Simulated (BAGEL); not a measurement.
# CH3ClF2Si (SMILES F[SiH](F)CCl): HF/6-31G(d) (density fitting with qzvpp-jkfit, spherical functions)

Aim: the vertical singlet–triplet gap of CH3ClF2Si at HF/6-31G* (density fitting with qzvpp-jkfit, spherical functions), from 2 runs. 

The calculation is run with BAGEL 1.2.2.

1 further run of the same task is left out (set aside as unsound or not needed).

## Step 1: Starting point

CH3ClF2Si: 8 atoms, total charge 0, spin state singlet. As SMILES, `F[SiH](F)CCl`. The shape is that of a GFN2-xTB optimisation. This is one conformer, not always the lowest.

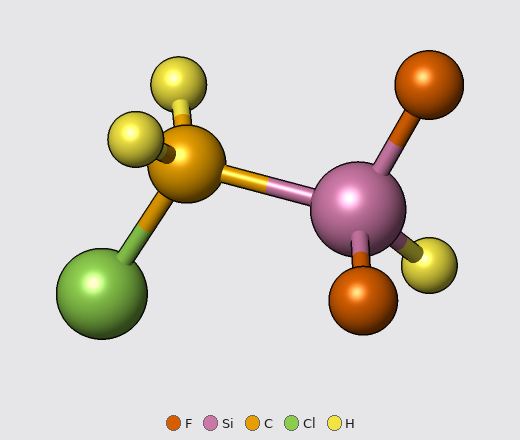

Viewed from a chosen angle; fluorine orange, silicon pink, carbon amber, chlorine green, hydrogen yellow.

## Step 2: The energy at HF/6-31G(d) (density fitting with qzvpp-jkfit, spherical functions)

calc.json

```json
{ "bagel" : [

{
  "title" : "molecule",
  "basis" : "6-31gs.json",
  "df_basis" : "qzvpp-jkfit",
  "angstrom" : true,
  "geometry" : [
    { "atom" : "F", "xyz" : [   -0.112730,   -1.117290,    1.786310 ] },
    { "atom" : "Si", "xyz" : [    0.486400,   -0.021870,    0.788250 ] },
    { "atom" : "F", "xyz" : [    1.904910,   -0.641460,    0.410540 ] },
    { "atom" : "C", "xyz" : [   -0.617930,    0.000530,   -0.755770 ] },
    { "atom" : "Cl", "xyz" : [   -0.120740,    1.307930,   -1.878760 ] },
    { "atom" : "H", "xyz" : [    0.676380,    1.221160,    1.487100 ] },
    { "atom" : "H", "xyz" : [   -1.664230,    0.181480,   -0.518450 ] },
    { "atom" : "H", "xyz" : [   -0.552060,   -0.930490,   -1.319220 ] }
  ]
},
{
  "title" : "hf"
},
{
  "title" : "print",
  "file" : "orbitals.molden",
  "orbitals" : true
}

]}
```

The basis set 6-31G* is read from a file made from the Basis Set Exchange's data (not shown).

Run with:

```
$ BAGEL_NUM_THREADS=1 BAGEL calc.json > calc.out
```

Output:

```text
* using 1 threads per process

  ===============================================================
  ===============================================================

  *** Geometry ***

  { "atom" : "F", "xyz" : [     -0.213029,     -2.111372,      3.375637 ] },
  { "atom" : "Si", "xyz" : [      0.919163,     -0.041328,      1.489577 ] },
  { "atom" : "F", "xyz" : [      3.599758,     -1.212184,      0.775808 ] },
  { "atom" : "C", "xyz" : [     -1.167718,      0.001002,     -1.428198 ] },
  { "atom" : "Cl", "xyz" : [     -0.228166,      2.471629,     -3.550342 ] },
  { "atom" : "H", "xyz" : [      1.278173,      2.307658,      2.810212 ] },
  { "atom" : "H", "xyz" : [     -3.144939,      0.342947,     -0.979729 ] },
  { "atom" : "H", "xyz" : [     -1.043242,     -1.758371,     -2.492964 ] },

  Number of auxiliary basis functions:      539

  Since a DF basis is specified, we compute 2- and 3-index integrals:
    o Being stored without compression. Storage requirement is 0.030 GB

  Number of basis functions:       84
  Number of electrons      :       58

    * METHOD: MOLECULE                             0.26

  *** RHF ***

  === Nuclear Repulsion ===
   295.1813248161

      * DIIS with orbital gradients will be used.

  === RHF iteration (6-31gs.json) ===
      0       -986.79514302          0.01975091           0.08
      1       -986.94537503          0.01221280           0.07
      2       -987.01928164          0.00111818           0.07
      3       -987.02033559          0.00019876           0.07
      4       -987.02037047          0.00005720           0.07
      5       -987.02037357          0.00001747           0.07
      6       -987.02037392          0.00000563           0.07
      7       -987.02037397          0.00000148           0.07
      8       -987.02037397          0.00000047           0.07
      9       -987.02037398          0.00000020           0.07
     10       -987.02037398          0.00000006           0.07
     11       -987.02037398          0.00000002           0.07
     12       -987.02037398          0.00000001           0.07
    * SCF iteration converged.

    * Permanent dipole moment:
           (    0.632679,    -0.139082,    -0.159418) a.u.

    * METHOD: HF                                   1.14

    * METHOD: PRINT                                0.01

  ===============================================================
```

Run time: 1.6 s. Hardware: 1 thread of Arm Neoverse V2, shared host; peak memory 0.13 GiB.

## Step 3: The triplet

input.json

```json
{ "bagel" : [

{
  "title" : "molecule",
  "basis" : "6-31gs.json",
  "df_basis" : "qzvpp-jkfit",
  "angstrom" : true,
  "geometry" : [
    { "atom" : "F", "xyz" : [   -0.112730,   -1.117290,    1.786310 ] },
    { "atom" : "Si", "xyz" : [    0.486400,   -0.021870,    0.788250 ] },
    { "atom" : "F", "xyz" : [    1.904910,   -0.641460,    0.410540 ] },
    { "atom" : "C", "xyz" : [   -0.617930,    0.000530,   -0.755770 ] },
    { "atom" : "Cl", "xyz" : [   -0.120740,    1.307930,   -1.878760 ] },
    { "atom" : "H", "xyz" : [    0.676380,    1.221160,    1.487100 ] },
    { "atom" : "H", "xyz" : [   -1.664230,    0.181480,   -0.518450 ] },
    { "atom" : "H", "xyz" : [   -0.552060,   -0.930490,   -1.319220 ] }
  ]
},
{ "title" : "uhf", "nopen" : 2 },
{ "title" : "print", "file" : "orbitals.molden", "orbitals" : true }

]}
```

The basis set 6-31G* is read from a file made from the Basis Set Exchange's data (not shown).

Run with:

```
$ BAGEL_NUM_THREADS=1 BAGEL input.json > input.out
```

Output:

```text
* using 1 threads per process

  ===============================================================
  ===============================================================

  *** Geometry ***

  { "atom" : "F", "xyz" : [     -0.213029,     -2.111372,      3.375637 ] },
  { "atom" : "Si", "xyz" : [      0.919163,     -0.041328,      1.489577 ] },
  { "atom" : "F", "xyz" : [      3.599758,     -1.212184,      0.775808 ] },
  { "atom" : "C", "xyz" : [     -1.167718,      0.001002,     -1.428198 ] },
  { "atom" : "Cl", "xyz" : [     -0.228166,      2.471629,     -3.550342 ] },
  { "atom" : "H", "xyz" : [      1.278173,      2.307658,      2.810212 ] },
  { "atom" : "H", "xyz" : [     -3.144939,      0.342947,     -0.979729 ] },
  { "atom" : "H", "xyz" : [     -1.043242,     -1.758371,     -2.492964 ] },

  Number of auxiliary basis functions:      539

  Since a DF basis is specified, we compute 2- and 3-index integrals:
    o Being stored without compression. Storage requirement is 0.030 GB

  Number of basis functions:       84
  Number of electrons      :       58

    * METHOD: MOLECULE                             0.26

  *** Open-shell HF ***

  === Nuclear Repulsion ===
   295.1813248161

      * DIIS with orbital gradients will be used.

  === UHF iteration (6-31gs.json) ===
      0       -986.48266034          0.04026182           0.15
      1       -986.66391534          0.02618390           0.15
      2       -986.72861769          0.01594394           0.16
      3       -986.76623909          0.00206404           0.15
      4       -986.77273467          0.00164106           0.15
      5       -986.77798302          0.00130601           0.15
      6       -986.78298840          0.00065784           0.16
      7       -986.78306541          0.00040703           0.16
      8       -986.78329998          0.00019305           0.16
      9       -986.78337167          0.00014954           0.15
     10       -986.78343250          0.00009749           0.15
     11       -986.78346618          0.00004997           0.15
     12       -986.78347596          0.00002458           0.15
     13       -986.78347826          0.00001707           0.15
     14       -986.78347929          0.00001470           0.15
     15       -986.78347995          0.00001398           0.15
     16       -986.78348061          0.00001363           0.15
     17       -986.78348166          0.00001322           0.15
     18       -986.78348448          0.00001230           0.15
     19       -986.78348769          0.00001105           0.15
     20       -986.78349330          0.00000874           0.15
     21       -986.78349686          0.00000615           0.15
     22       -986.78349838          0.00000409           0.15
     23       -986.78349874          0.00000262           0.15
     24       -986.78349886          0.00000170           0.15
     25       -986.78349889          0.00000080           0.15
     26       -986.78349889          0.00000052           0.15
     27       -986.78349890          0.00000035           0.15
     28       -986.78349890          0.00000025           0.15
     29       -986.78349890          0.00000019           0.15
     30       -986.78349890          0.00000017           0.15
     31       -986.78349890          0.00000014           0.15
     32       -986.78349890          0.00000012           0.15
     33       -986.78349890          0.00000010           0.15
     34       -986.78349890          0.00000008           0.15
     35       -986.78349890          0.00000005           0.15
     36       -986.78349890          0.00000003           0.15
     37       -986.78349890          0.00000002           0.15
     38       -986.78349890          0.00000001           0.15
     39       -986.78349890          0.00000001           0.15
     40       -986.78349890          0.00000001           0.15
     41       -986.78349890          0.00000001           0.15
     42       -986.78349890          0.00000001           0.15
     43       -986.78349890          0.00000001           0.15
     44       -986.78349890          0.00000001           0.15
    * SCF iteration converged.

    * S^2 (UHF) is 2.0162

    * Permanent dipole moment:
           (    0.478149,    -0.703828,     0.417781) a.u.

    * METHOD: UHF                                  7.01

    * METHOD: PRINT                                0.01

  ===============================================================
```

It took 7.5 s on 1 thread of Arm Neoverse V2, shared host; peak memory 0.13 GiB.

## Step 4: Results

At HF/6-31G* (density fitting with qzvpp-jkfit, spherical functions):

| quantity | value |
| --- | --- |
| singlet: total energy | -987.02037 Eh |
| singlet: dipole moment | 1.70 D |
| singlet: HOMO energy | -11.90 eV |
| singlet: LUMO energy | 3.86 eV |
| singlet: HOMO–LUMO gap | 15.77 eV |
| triplet: total energy | -986.78350 Eh |
| triplet: dipole moment | 2.41 D |
| triplet: ⟨S²⟩ | 2.016 |
| vertical energy of the triplet above the singlet | 6.446 eV |

What this shows: At this shape the triplet lies 6.45 eV (149 kcal/mol) above the singlet.
